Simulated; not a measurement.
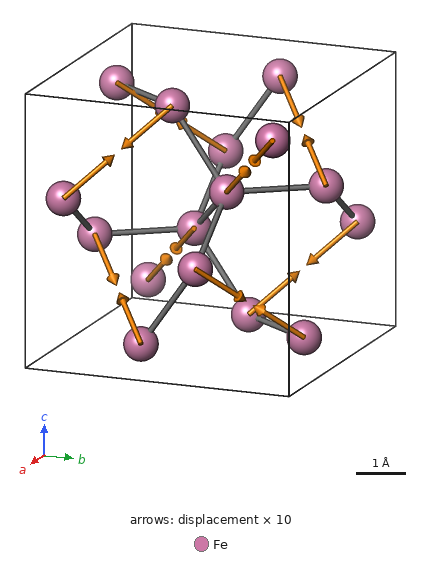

A relaxation of solid Fe (built on the Si_206 type) (coarse preliminary run). The starting structure is drawn; orange arrows show the displacements (the part carried along by the change of the cell is left out), magnified 10 times.

Style: ball-and-stick. Shown: the conventional cell (2 times the calculation's cell), slightly off an axis. Lengths and directions refer to the drawn axes.

Case: Si type (Ia-3, No. 206).

Method: DFT PBE, scalar-relativistic, plane waves, PAW.

The input:
```yaml
crystal:
  lattice:
    - [-2.9599897866, 2.9599897866, 2.9599897866]
    - [2.9599897866, -2.9599897866, 2.9599897866]
    - [2.9599897866, 2.9599897866, -2.9599897866]
  atoms:
    - { symbol: Fe, position: [0.206, 0.206, 0.206], spin: 0.53 }
    - { symbol: Fe, position: [0.5, 0.0, 0.294], spin: 0.53 }
    - { symbol: Fe, position: [0.294, 0.5, 0.0], spin: 0.53 }
    - { symbol: Fe, position: [0.0, 0.294, 0.5], spin: 0.53 }
    - { symbol: Fe, position: [0.794, 0.794, 0.794], spin: 0.53 }
    - { symbol: Fe, position: [0.5, 0.0, 0.706], spin: 0.53 }
    - { symbol: Fe, position: [0.706, 0.5, 0.0], spin: 0.53 }
    - { symbol: Fe, position: [0.0, 0.706, 0.5], spin: 0.53 }
basis:
  ecutwfc: 420
kpoints:
  mp_grid: { grid: [4, 4, 4] }
hamiltonian:
  xc: pbe
scf:
  occupations: { method: gaussian, width: 0.1 }
  lower_state_search: "off"
output:
  forces: true
  stress: true
  eigenvalues: true
  populations: true
magnetization:
  spin_polarized: true
relax:
  adjacent_minimum: "off"
  f_tol: 0.04
  max_steps: 70
  cell: { stress_tol: 0.4 }
```

Describe the change and its energy.

Answer. The largest moves relative to the cell, 0.14 Å, are those of 8 atoms (Fe1, Fe2, Fe3, Fe4 and others). Fe3 goes along [1 −1 −1]. The volume changes by −2.0 %, with a = b = c 5.920 → 5.880 Å (−0.7 %). Some distances before and after: Fe1–Fe5 2.112 → 2.384 Å, Fe1–Fe2 2.125 → 2.083 Å. The space group stays Ia-3 (No. 206). Over 5 accepted moves (6 points after the start) the energy falls by 56.7 meV per atom. Largest force component: 0.54 eV/Å at the start, 0.00076 eV/Å at the end. Pressure: 1.19 GPa at the start and 0.01 GPa at the end. The SCF was repeated once at an unchanged geometry on a basis and grid sized afresh for the cell, which shifted the energy by 0.2 meV per atom at most.

The PBE cell relaxation behind this (8 atoms in its input) needed 85 s of wall time on one thread (processor not recorded). The program was a development build.
